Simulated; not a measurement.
## GaH$_{5}$O$_{2}$: molecular dynamics (part 1 of 4)

- system: GaH$_{5}$O$_{2}$
- method: RKS B3LYP/def2-SVP

It belongs to a series of runs on one base structure; here: dynamics from the highest image of the converged band. Figures and captions count atoms from 1; the log counts them from 0 in places.

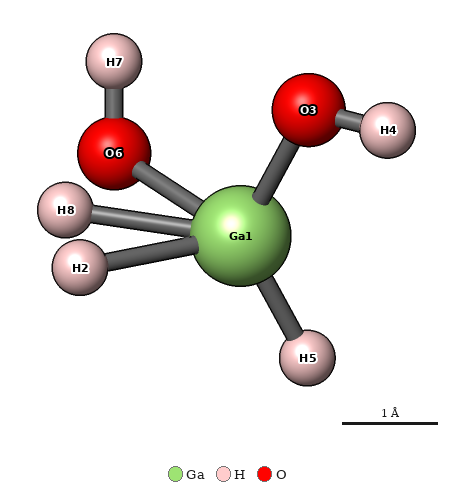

**Figure 1.** The input geometry (ball-and-stick view, seen at a tilt; atoms are numbered from 1 in the order of the input). Sticks mark near contacts.

**The input**
```yaml
crystal:
  periodic: [false, false, false]
  atoms:
    - { symbol: Ga, position_ang: [-0.029405, 0.223384, -0.016388] }
    - { symbol: H, position_ang: [-0.23674, -0.236428, 1.770416] }
    - { symbol: O, position_ang: [1.696899, -0.047646, -0.432942] }
    - { symbol: H, position_ang: [1.858253, -0.673487, -1.149513] }
    - { symbol: H, position_ang: [-1.28012, -0.114981, -0.874958] }
    - { symbol: O, position_ang: [-0.041939, 1.853736, 1.059795] }
    - { symbol: H, position_ang: [0.829934, 2.275474, 1.125778] }
    - { symbol: H, position_ang: [-0.123082, 0.758648, 1.769211] }
basis:
  gaussian: { orbitals: def2-SVP }
hamiltonian:
  xc: b3lyp
md:
  timestep: 0.5
  n_steps: 200
  ensemble: nve
  temperature: 100.0
  initial_velocities: maxwell_boltzmann
  seed: 2976
```

Launched with:
```bash
dft run input.yaml --threads 2 --pin off --max-ram 3072MiB --backend cpu --events-out ev --progress --plain --runs-dir out
```

**What the program printed**
```
Engine: dft, aarch64-unknown-linux-gnu
Functional definition: B3LYP
  parameter a0 = 0.2
  parameter ax = 0.72
  parameter ac = 0.81
  exchange = (1 - a0 - ax)*slater_x + ax*b88_x + a0*exact_x
  correlation = (1 - ac)*vwn_rpa_c + ac*lyp_c
892 factors; integrals over basis functions are off by at most 4.9e-4 eV
mean field evaluation 1: about -56535.1533 eV, gradient 7.5e1 eV
mean field evaluation 2: about -56491.9705 eV, gradient 1.6e2 eV
mean field evaluation 4: about -56544.3961 eV, gradient 1.3e1 eV
mean field evaluation 8: about -56544.6939 eV, gradient 1.5e-1 eV
mean field -56544.69392910 eV, -2077.9791745244 hartree, gradient 3.0e-5 eV, S^2 0.000000; 0 other end points of the search recorded, 0 dependent functions left out
the calculation of the forces begins
reference -56544.69416309 eV, -2077.9791831235 hartree; 26, 26 occupied and 59, 59 virtual orbitals, 892 factors
md step     0: t =     0.00 fs  T =   100.0 K  F+E_penalty+E_count = -56544.69392910 eV  E_kin = 0.077556 eV  conserved = -56544.61637310 eV  (24 SCF iters)
these checks for a lower state are left out or cut short: starts, cluster_reference, orbital_swaps, neighbouring_geometries, increment
892 factors; integrals over basis functions are off by at most 4.8e-4 eV
mean field evaluation 16: about -56544.6895 eV, gradient 7.1e-1 eV
mean field -56544.69236090 eV, -2077.9791168939 hartree, gradient 5.4e-5 eV, S^2 0.000000; 0 other end points of the search recorded, 0 dependent functions left out
the calculation of the forces begins
reference -56544.69259467 eV, -2077.9791254848 hartree; 26, 26 occupied and 59, 59 virtual orbitals, 892 factors
md step     1: t =     0.50 fs  T =    98.0 K  F+E_penalty+E_count = -56544.69236090 eV  E_kin = 0.076022 eV  conserved = -56544.61633930 eV  (25 SCF iters)
[... from here on the SCF iterations and repeated set-up lines of each step are left out, up to the last step ...]
md step     2: t =     1.00 fs  T =    94.1 K  F+E_penalty+E_count = -56544.68922065 eV  E_kin = 0.072981 eV  conserved = -56544.61623989 eV  (25 SCF iters)
md step     3: t =     1.50 fs  T =    90.2 K  F+E_penalty+E_count = -56544.68607021 eV  E_kin = 0.069947 eV  conserved = -56544.61612325 eV  (25 SCF iters)
md step     4: t =     2.00 fs  T =    88.6 K  F+E_penalty+E_count = -56544.68472549 eV  E_kin = 0.068678 eV  conserved = -56544.61604743 eV  (25 SCF iters)
md step     5: t =     2.50 fs  T =    90.7 K  F+E_penalty+E_count = -56544.68636003 eV  E_kin = 0.070312 eV  conserved = -56544.61604798 eV  (25 SCF iters)
md step     6: t =     3.00 fs  T =    96.5 K  F+E_penalty+E_count = -56544.69097902 eV  E_kin = 0.074866 eV  conserved = -56544.61611257 eV  (25 SCF iters)
md step     7: t =     3.50 fs  T =   105.0 K  F+E_penalty+E_count = -56544.69759798 eV  E_kin = 0.081406 eV  conserved = -56544.61619233 eV  (25 SCF iters)
md step     8: t =     4.00 fs  T =   114.4 K  F+E_penalty+E_count = -56544.70498815 eV  E_kin = 0.088756 eV  conserved = -56544.61623238 eV  (25 SCF iters)
md step     9: t =     4.50 fs  T =   124.2 K  F+E_penalty+E_count = -56544.71252748 eV  E_kin = 0.096326 eV  conserved = -56544.61620144 eV  (25 SCF iters)
md step    10: t =     5.00 fs  T =   134.9 K  F+E_penalty+E_count = -56544.72070142 eV  E_kin = 0.104598 eV  conserved = -56544.61610391 eV  (25 SCF iters)
md step    11: t =     5.50 fs  T =   148.4 K  F+E_penalty+E_count = -56544.73105399 eV  E_kin = 0.115079 eV  conserved = -56544.61597480 eV  (25 SCF iters)
md step    12: t =     6.00 fs  T =   167.4 K  F+E_penalty+E_count = -56544.74565791 eV  E_kin = 0.129792 eV  conserved = -56544.61586596 eV  (25 SCF iters)
md step    13: t =     6.50 fs  T =   194.0 K  F+E_penalty+E_count = -56544.76632169 eV  E_kin = 0.150491 eV  conserved = -56544.61583028 eV  (24 SCF iters)
md step    14: t =     7.00 fs  T =   229.4 K  F+E_penalty+E_count = -56544.79379215 eV  E_kin = 0.177884 eV  conserved = -56544.61590823 eV  (24 SCF iters)
md step    15: t =     7.50 fs  T =   272.1 K  F+E_penalty+E_count = -56544.82717624 eV  E_kin = 0.211058 eV  conserved = -56544.61611799 eV  (24 SCF iters)
md step    16: t =     8.00 fs  T =   318.8 K  F+E_penalty+E_count = -56544.86373415 eV  E_kin = 0.247283 eV  conserved = -56544.61645123 eV  (24 SCF iters)
md step    17: t =     8.50 fs  T =   364.0 K  F+E_penalty+E_count = -56544.89912704 eV  E_kin = 0.282266 eV  conserved = -56544.61686103 eV  (24 SCF iters)
md step    18: t =     9.00 fs  T =   401.0 K  F+E_penalty+E_count = -56544.92826717 eV  E_kin = 0.311029 eV  conserved = -56544.61723850 eV  (24 SCF iters)
md step    19: t =     9.50 fs  T =   425.1 K  F+E_penalty+E_count = -56544.94705746 eV  E_kin = 0.329665 eV  conserved = -56544.61739203 eV  (25 SCF iters)
md step    20: t =    10.00 fs  T =   435.9 K  F+E_penalty+E_count = -56544.95517285 eV  E_kin = 0.338069 eV  conserved = -56544.61710354 eV  (24 SCF iters)
md step    21: t =    10.50 fs  T =   441.7 K  F+E_penalty+E_count = -56544.95888421 eV  E_kin = 0.342546 eV  conserved = -56544.61633845 eV  (24 SCF iters)
md step    22: t =    11.00 fs  T =   458.2 K  F+E_penalty+E_count = -56544.97087529 eV  E_kin = 0.355375 eV  conserved = -56544.61549997 eV  (24 SCF iters)
md step    23: t =    11.50 fs  T =   501.1 K  F+E_penalty+E_count = -56545.00389753 eV  E_kin = 0.388601 eV  conserved = -56544.61529687 eV  (24 SCF iters)
md step    24: t =    12.00 fs  T =   573.3 K  F+E_penalty+E_count = -56545.06068136 eV  E_kin = 0.444604 eV  conserved = -56544.61607690 eV  (24 SCF iters)
md step    25: t =    12.50 fs  T =   660.2 K  F+E_penalty+E_count = -56545.12937009 eV  E_kin = 0.511998 eV  conserved = -56544.61737231 eV  (24 SCF iters)
md step    26: t =    13.00 fs  T =   737.6 K  F+E_penalty+E_count = -56545.19038578 eV  E_kin = 0.572040 eV  conserved = -56544.61834555 eV  (24 SCF iters)
md step    27: t =    13.50 fs  T =   786.7 K  F+E_penalty+E_count = -56545.22863630 eV  E_kin = 0.610107 eV  conserved = -56544.61852918 eV  (24 SCF iters)
md step    28: t =    14.00 fs  T =   802.9 K  F+E_penalty+E_count = -56545.24073627 eV  E_kin = 0.622721 eV  conserved = -56544.61801546 eV  (24 SCF iters)
md step    29: t =    14.50 fs  T =   795.4 K  F+E_penalty+E_count = -56545.23408394 eV  E_kin = 0.616910 eV  conserved = -56544.61717424 eV  (24 SCF iters)
md step    30: t =    15.00 fs  T =   780.3 K  F+E_penalty+E_count = -56545.22150509 eV  E_kin = 0.605151 eV  conserved = -56544.61635422 eV  (24 SCF iters)
md step    31: t =    15.50 fs  T =   773.7 K  F+E_penalty+E_count = -56545.21581603 eV  E_kin = 0.600041 eV  conserved = -56544.61577455 eV  (24 SCF iters)
md step    32: t =    16.00 fs  T =   787.4 K  F+E_penalty+E_count = -56545.22622210 eV  E_kin = 0.610691 eV  conserved = -56544.61553159 eV  (24 SCF iters)
md step    33: t =    16.50 fs  T =   826.5 K  F+E_penalty+E_count = -56545.25662753 eV  E_kin = 0.640985 eV  conserved = -56544.61564282 eV  (24 SCF iters)
md step    34: t =    17.00 fs  T =   888.6 K  F+E_penalty+E_count = -56545.30526226 eV  E_kin = 0.689177 eV  conserved = -56544.61608515 eV  (24 SCF iters)
md step    35: t =    17.50 fs  T =   964.8 K  F+E_penalty+E_count = -56545.36508235 eV  E_kin = 0.748281 eV  conserved = -56544.61680111 eV  (24 SCF iters)
md step    36: t =    18.00 fs  T =  1040.8 K  F+E_penalty+E_count = -56545.42484924 eV  E_kin = 0.807189 eV  conserved = -56544.61766039 eV  (24 SCF iters)
md step    37: t =    18.50 fs  T =  1099.9 K  F+E_penalty+E_count = -56545.47145054 eV  E_kin = 0.853066 eV  conserved = -56544.61838434 eV  (23 SCF iters)
md step    38: t =    19.00 fs  T =  1129.4 K  F+E_penalty+E_count = -56545.49444764 eV  E_kin = 0.875921 eV  conserved = -56544.61852650 eV  (24 SCF iters)
md step    39: t =    19.50 fs  T =  1128.3 K  F+E_penalty+E_count = -56545.49275273 eV  E_kin = 0.875036 eV  conserved = -56544.61771633 eV  (24 SCF iters)
md step    40: t =    20.00 fs  T =  1113.0 K  F+E_penalty+E_count = -56545.47944983 eV  E_kin = 0.863231 eV  conserved = -56544.61621896 eV  (25 SCF iters)
md step    41: t =    20.50 fs  T =  1111.2 K  F+E_penalty+E_count = -56545.47698814 eV  E_kin = 0.861826 eV  conserved = -56544.61516244 eV  (24 SCF iters)
md step    42: t =    21.00 fs  T =  1141.3 K  F+E_penalty+E_count = -56545.50068575 eV  E_kin = 0.885110 eV  conserved = -56544.61557596 eV  (24 SCF iters)
md step    43: t =    21.50 fs  T =  1195.7 K  F+E_penalty+E_count = -56545.54443871 eV  E_kin = 0.927308 eV  conserved = -56544.61713056 eV  (24 SCF iters)
md step    44: t =    22.00 fs  T =  1246.7 K  F+E_penalty+E_count = -56545.58539247 eV  E_kin = 0.966887 eV  conserved = -56544.61850569 eV  (24 SCF iters)
md step    45: t =    22.50 fs  T =  1268.5 K  F+E_penalty+E_count = -56545.60264664 eV  E_kin = 0.983814 eV  conserved = -56544.61883226 eV  (24 SCF iters)
md step    46: t =    23.00 fs  T =  1253.6 K  F+E_penalty+E_count = -56545.59043479 eV  E_kin = 0.972227 eV  conserved = -56544.61820746 eV  (24 SCF iters)
md step    47: t =    23.50 fs  T =  1212.5 K  F+E_penalty+E_count = -56545.55757112 eV  E_kin = 0.940378 eV  conserved = -56544.61719334 eV  (24 SCF iters)
md step    48: t =    24.00 fs  T =  1164.5 K  F+E_penalty+E_count = -56545.51941916 eV  E_kin = 0.903137 eV  conserved = -56544.61628211 eV  (24 SCF iters)
md step    49: t =    24.50 fs  T =  1127.6 K  F+E_penalty+E_count = -56545.49025983 eV  E_kin = 0.874539 eV  conserved = -56544.61572113 eV  (24 SCF iters)
md step    50: t =    25.00 fs  T =  1113.5 K  F+E_penalty+E_count = -56545.47911992 eV  E_kin = 0.863556 eV  conserved = -56544.61556433 eV  (24 SCF iters)
md step    51: t =    25.50 fs  T =  1125.4 K  F+E_penalty+E_count = -56545.48861560 eV  E_kin = 0.872840 eV  conserved = -56544.61577553 eV  (23 SCF iters)
md step    52: t =    26.00 fs  T =  1159.3 K  F+E_penalty+E_count = -56545.51537807 eV  E_kin = 0.899080 eV  conserved = -56544.61629791 eV  (24 SCF iters)
md step    53: t =    26.50 fs  T =  1204.2 K  F+E_penalty+E_count = -56545.55100838 eV  E_kin = 0.933946 eV  conserved = -56544.61706257 eV  (24 SCF iters)
md step    54: t =    27.00 fs  T =  1244.9 K  F+E_penalty+E_count = -56545.58343846 eV  E_kin = 0.965519 eV  conserved = -56544.61791932 eV  (24 SCF iters)
md step    55: t =    27.50 fs  T =  1265.1 K  F+E_penalty+E_count = -56545.59966414 eV  E_kin = 0.981130 eV  conserved = -56544.61853427 eV  (25 SCF iters)
md step    56: t =    28.00 fs  T =  1254.3 K  F+E_penalty+E_count = -56545.59115560 eV  E_kin = 0.972747 eV  conserved = -56544.61840894 eV  (24 SCF iters)
md step    57: t =    28.50 fs  T =  1217.0 K  F+E_penalty+E_count = -56545.56112974 eV  E_kin = 0.943860 eV  conserved = -56544.61727000 eV  (24 SCF iters)
md step    58: t =    29.00 fs  T =  1175.8 K  F+E_penalty+E_count = -56545.52761480 eV  E_kin = 0.911902 eV  conserved = -56544.61571283 eV  (24 SCF iters)
md step    59: t =    29.50 fs  T =  1158.9 K  F+E_penalty+E_count = -56545.51385447 eV  E_kin = 0.898769 eV  conserved = -56544.61508502 eV  (25 SCF iters)
md step    60: t =    30.00 fs  T =  1177.0 K  F+E_penalty+E_count = -56545.52893426 eV  E_kin = 0.912853 eV  conserved = -56544.61608172 eV  (25 SCF iters)
md step    61: t =    30.50 fs  T =  1212.6 K  F+E_penalty+E_count = -56545.55822785 eV  E_kin = 0.940423 eV  conserved = -56544.61780449 eV  (25 SCF iters)
md step    62: t =    31.00 fs  T =  1234.1 K  F+E_penalty+E_count = -56545.57597293 eV  E_kin = 0.957123 eV  conserved = -56544.61885037 eV  (27 SCF iters)
md step    63: t =    31.50 fs  T =  1220.8 K  F+E_penalty+E_count = -56545.56554341 eV  E_kin = 0.946831 eV  conserved = -56544.61871203 eV  (28 SCF iters)
md step    64: t =    32.00 fs  T =  1173.3 K  F+E_penalty+E_count = -56545.52778737 eV  E_kin = 0.909986 eV  conserved = -56544.61780175 eV  (27 SCF iters)
md step    65: t =    32.50 fs  T =  1107.6 K  F+E_penalty+E_count = -56545.47574103 eV  E_kin = 0.858982 eV  conserved = -56544.61675931 eV  (27 SCF iters)
md step    66: t =    33.00 fs  T =  1043.4 K  F+E_penalty+E_count = -56545.42519738 eV  E_kin = 0.809205 eV  conserved = -56544.61599206 eV  (27 SCF iters)
md step    67: t =    33.50 fs  T =   996.1 K  F+E_penalty+E_count = -56545.38815286 eV  E_kin = 0.772524 eV  conserved = -56544.61562838 eV  (28 SCF iters)
md step    68: t =    34.00 fs  T =   973.2 K  F+E_penalty+E_count = -56545.37039636 eV  E_kin = 0.754754 eV  conserved = -56544.61564209 eV  (27 SCF iters)
md step    69: t =    34.50 fs  T =   974.3 K  F+E_penalty+E_count = -56545.37163898 eV  E_kin = 0.755664 eV  conserved = -56544.61597477 eV  (29 SCF iters)
md step    70: t =    35.00 fs  T =   992.6 K  F+E_penalty+E_count = -56545.38639078 eV  E_kin = 0.769808 eV  conserved = -56544.61658238 eV  (29 SCF iters)
md step    71: t =    35.50 fs  T =  1015.4 K  F+E_penalty+E_count = -56545.40486586 eV  E_kin = 0.787477 eV  conserved = -56544.61738848 eV  (29 SCF iters)
md step    72: t =    36.00 fs  T =  1026.9 K  F+E_penalty+E_count = -56545.41456648 eV  E_kin = 0.796393 eV  conserved = -56544.61817366 eV  (29 SCF iters)
md step    73: t =    36.50 fs  T =  1012.9 K  F+E_penalty+E_count = -56545.40407598 eV  E_kin = 0.785575 eV  conserved = -56544.61850071 eV  (29 SCF iters)
md step    74: t =    37.00 fs  T =   969.4 K  F+E_penalty+E_count = -56545.36976279 eV  E_kin = 0.751855 eV  conserved = -56544.61790760 eV  (29 SCF iters)
md step    75: t =    37.50 fs  T =   909.7 K  F+E_penalty+E_count = -56545.32204798 eV  E_kin = 0.705559 eV  conserved = -56544.61648907 eV  (24 SCF iters)
md step    76: t =    38.00 fs  T =   860.8 K  F+E_penalty+E_count = -56545.28291034 eV  E_kin = 0.667621 eV  conserved = -56544.61528933 eV  (29 SCF iters)
md step    77: t =    38.50 fs  T =   844.2 K  F+E_penalty+E_count = -56545.27020755 eV  E_kin = 0.654726 eV  conserved = -56544.61548143 eV  (29 SCF iters)
md step    78: t =    39.00 fs  T =   856.5 K  F+E_penalty+E_count = -56545.28117823 eV  E_kin = 0.664257 eV  conserved = -56544.61692104 eV  (29 SCF iters)
md step    79: t =    39.50 fs  T =   871.9 K  F+E_penalty+E_count = -56545.29451801 eV  E_kin = 0.676234 eV  conserved = -56544.61828376 eV  (26 SCF iters)
md step    80: t =    40.00 fs  T =   864.7 K  F+E_penalty+E_count = -56545.28918888 eV  E_kin = 0.670595 eV  conserved = -56544.61859405 eV  (29 SCF iters)
md step    81: t =    40.50 fs  T =   826.8 K  F+E_penalty+E_count = -56545.25916503 eV  E_kin = 0.641227 eV  conserved = -56544.61793769 eV  (29 SCF iters)
md step    82: t =    41.00 fs  T =   768.8 K  F+E_penalty+E_count = -56545.21320873 eV  E_kin = 0.596268 eV  conserved = -56544.61694117 eV  (29 SCF iters)
md step    83: t =    41.50 fs  T =   709.0 K  F+E_penalty+E_count = -56545.16598665 eV  E_kin = 0.549858 eV  conserved = -56544.61612894 eV  (28 SCF iters)
md step    84: t =    42.00 fs  T =   663.1 K  F+E_penalty+E_count = -56545.12998426 eV  E_kin = 0.514284 eV  conserved = -56544.61570011 eV  (29 SCF iters)
md step    85: t =    42.50 fs  T =   640.0 K  F+E_penalty+E_count = -56545.11199925 eV  E_kin = 0.496367 eV  conserved = -56544.61563224 eV  (29 SCF iters)
md step    86: t =    43.00 fs  T =   641.2 K  F+E_penalty+E_count = -56545.11309946 eV  E_kin = 0.497251 eV  conserved = -56544.61584864 eV  (24 SCF iters)
md step    87: t =    43.50 fs  T =   661.9 K  F+E_penalty+E_count = -56545.12967520 eV  E_kin = 0.513369 eV  conserved = -56544.61630607 eV  (24 SCF iters)
md step    88: t =    44.00 fs  T =   692.8 K  F+E_penalty+E_count = -56545.15424976 eV  E_kin = 0.537278 eV  conserved = -56544.61697160 eV  (24 SCF iters)
md step    89: t =    44.50 fs  T =   720.3 K  F+E_penalty+E_count = -56545.17634078 eV  E_kin = 0.558622 eV  conserved = -56544.61771877 eV  (24 SCF iters)
md step    90: t =    45.00 fs  T =   730.6 K  F+E_penalty+E_count = -56545.18483786 eV  E_kin = 0.566617 eV  conserved = -56544.61822073 eV  (24 SCF iters)
md step    91: t =    45.50 fs  T =   715.9 K  F+E_penalty+E_count = -56545.17321338 eV  E_kin = 0.555198 eV  conserved = -56544.61801514 eV  (24 SCF iters)
md step    92: t =    46.00 fs  T =   682.3 K  F+E_penalty+E_count = -56545.14610844 eV  E_kin = 0.529167 eV  conserved = -56544.61694159 eV  (25 SCF iters)
md step    93: t =    46.50 fs  T =   651.2 K  F+E_penalty+E_count = -56545.12075017 eV  E_kin = 0.505073 eV  conserved = -56544.61567711 eV  (29 SCF iters)
md step    94: t =    47.00 fs  T =   645.8 K  F+E_penalty+E_count = -56545.11626400 eV  E_kin = 0.500840 eV  conserved = -56544.61542424 eV  (29 SCF iters)
md step    95: t =    47.50 fs  T =   670.4 K  F+E_penalty+E_count = -56545.13646546 eV  E_kin = 0.519922 eV  conserved = -56544.61654317 eV  (29 SCF iters)
md step    96: t =    48.00 fs  T =   705.3 K  F+E_penalty+E_count = -56545.16496883 eV  E_kin = 0.546967 eV  conserved = -56544.61800206 eV  (29 SCF iters)
md step    97: t =    48.50 fs  T =   723.6 K  F+E_penalty+E_count = -56545.17977136 eV  E_kin = 0.561165 eV  conserved = -56544.61860619 eV  (29 SCF iters)
md step    98: t =    49.00 fs  T =   712.5 K  F+E_penalty+E_count = -56545.17073310 eV  E_kin = 0.552585 eV  conserved = -56544.61814761 eV  (29 SCF iters)
md step    99: t =    49.50 fs  T =   678.6 K  F+E_penalty+E_count = -56545.14353272 eV  E_kin = 0.526330 eV  conserved = -56544.61720252 eV  (26 SCF iters)
md step   100: t =    50.00 fs  T =   638.8 K  F+E_penalty+E_count = -56545.11184218 eV  E_kin = 0.495466 eV  conserved = -56544.61637573 eV  (24 SCF iters)
md step   101: t =    50.50 fs  T =   609.0 K  F+E_penalty+E_count = -56545.08823520 eV  E_kin = 0.472316 eV  conserved = -56544.61591957 eV  (23 SCF iters)
md step   102: t =    51.00 fs  T =   598.4 K  F+E_penalty+E_count = -56545.07991482 eV  E_kin = 0.464112 eV  conserved = -56544.61580284 eV  (23 SCF iters)
md step   103: t =    51.50 fs  T =   609.6 K  F+E_penalty+E_count = -56545.08873670 eV  E_kin = 0.472807 eV  conserved = -56544.61592927 eV  (23 SCF iters)
md step   104: t =    52.00 fs  T =   639.9 K  F+E_penalty+E_count = -56545.11250241 eV  E_kin = 0.496243 eV  conserved = -56544.61625982 eV  (23 SCF iters)
md step   105: t =    52.50 fs  T =   681.9 K  F+E_penalty+E_count = -56545.14566923 eV  E_kin = 0.528877 eV  conserved = -56544.61679230 eV  (24 SCF iters)
md step   106: t =    53.00 fs  T =   724.9 K  F+E_penalty+E_count = -56545.17967196 eV  E_kin = 0.562210 eV  conserved = -56544.61746238 eV  (24 SCF iters)
md step   107: t =    53.50 fs  T =   755.9 K  F+E_penalty+E_count = -56545.20426853 eV  E_kin = 0.586229 eV  conserved = -56544.61803919 eV  (24 SCF iters)
```

Timing: the B3LYP/def2-SVP dynamics run behind this (8 atoms in its input) took 8.7 min of wall time on 2 threads of Arm Neoverse N1, with a peak memory of 0.17 GiB. The host was shared, so the time is rough. The program was a development build.
